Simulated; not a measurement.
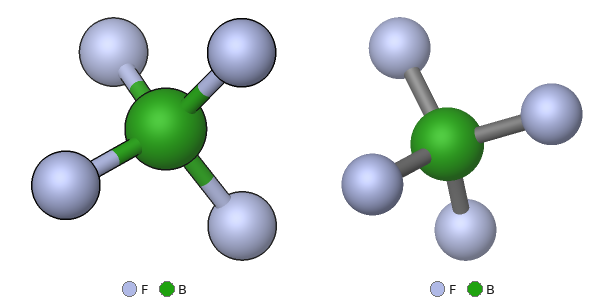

The same structure drawn twice, from different directions.

State: charge −1, singlet. The computed structure is the end point of a PBE-D4/def2-SVPD optimisation. No frequency run is at hand to confirm it as a minimum.

Identify the structure.

It has 5 atoms: 1 boron and 4 fluorine (BF4(-)). This geometry has Td symmetry. Coordination: 1 B tetrahedral.

Timing: the run behind this (5 atoms in its input) took 77 s on 2 threads of Arm Neoverse V2. The host was shared with other jobs. The program was a development build.
